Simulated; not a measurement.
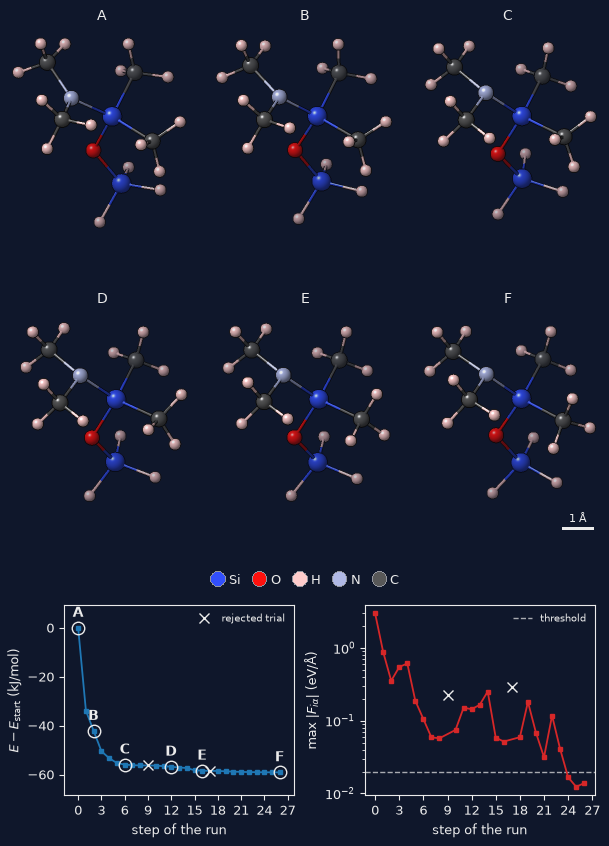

Frames of a relaxation of C4H15NOSi2, marked on the history of the run. A ball-and-stick model, seen from a free direction.

The run prepares the start of a later molecular dynamics calculation, from a guessed geometry.

Theory: RKS PBE0/STO-3G. Set-up: no spin polarisation; force threshold 0.02 eV/Å; at most 40 steps.

### What happens along the run?

The atom that moves furthest after the best rigid fit is an H atom (1.18 Å). By element the largest moves are H 1.18 Å, O 0.41 Å, N 0.40 Å, Si 0.27 Å, C 0.25 Å. Near-neighbour distances that change, for instance: N–Si 1.820 → 1.765 Å, C–H 1.110 → 1.094 Å, H–Si 1.460 → 1.444 Å, C–N 1.470 → 1.485 Å. Bond angles that change, for instance: C–N–C 120.0° → 109.9°, Si–O–Si 125.0° → 119.2°, N–C–H 109.5° → 114.0°. Among other motions, groups turn about C–Si by about 65°, O–Si by about 35°, C–Si by about 20°. The energy falls by 59.1 kJ/mol in 24 accepted moves (26 points after the start). Largest force component: 3 eV/Å at the start, 0.014 eV/Å at the end. The line search rejected the trial steps at points 9, 17 of the run, counted from 0. From step 0 to 2: H atoms move most (0.22 Å), energy −42.2 kJ/mol. From step 2 to 6: H atoms move most (0.42 Å), energy −13.7 kJ/mol. From step 6 to 12: an H atom moves most (0.33 Å), energy −0.87 kJ/mol. From step 12 to 16: an H atom moves most (0.43 Å), energy −1.61 kJ/mol. From step 16 to 26: an H atom moves most (0.38 Å), energy −0.68 kJ/mol.

| step | E − E(0), kJ/mol | largest force component, eV/Å | note |
| --- | --- | --- | --- |
| 0 | 0.00 | 2.9921 |  |
| 1 | -33.85 | 0.8832 |  |
| 2 | -42.17 | 0.3541 |  |
| 3 | -50.44 | 0.5490 |  |
| 4 | -53.30 | 0.6128 |  |
| 5 | -55.27 | 0.1878 |  |
| 6 | -55.92 | 0.1053 |  |
| 7 | -56.15 | 0.0590 |  |
| 8 | -56.25 | 0.0573 |  |
| 9 | -56.24 | 0.2274 | rejected |
| 10 | -56.31 | 0.0747 |  |
| 11 | -56.55 | 0.1510 |  |
| 12 | -56.79 | 0.1440 |  |
| 13 | -57.11 | 0.1653 |  |
| 14 | -57.31 | 0.2521 |  |
| 15 | -58.23 | 0.0584 |  |
| 16 | -58.41 | 0.0517 |  |
| 17 | -58.38 | 0.2896 | rejected |
| 18 | -58.52 | 0.0594 |  |
| 19 | -58.65 | 0.1814 |  |
| 20 | -58.80 | 0.0684 |  |
| 21 | -58.89 | 0.0315 |  |
| 22 | -58.97 | 0.1175 |  |
| 23 | -59.02 | 0.0410 |  |
| 24 | -59.05 | 0.0167 |  |
| 25 | -59.07 | 0.0123 |  |
| 26 | -59.08 | 0.0139 |  |

Limits of the set-up: STO-3G is a minimal basis, so the numbers are rough.

The PBE0/STO-3G relaxation behind this (23 atoms in its input) took 4.3 min (wall time) on one thread of Intel Xeon Platinum 8259CL (Skylake/Cascade Lake), with a peak memory of 0.22 GiB. Launch command: `dft run input.yaml --threads 1 --pin off --max-ram 2048MiB --backend cpu --events-out ev --progress --plain --runs-dir out`. The host was shared, so the time is rough. The program was a development build.
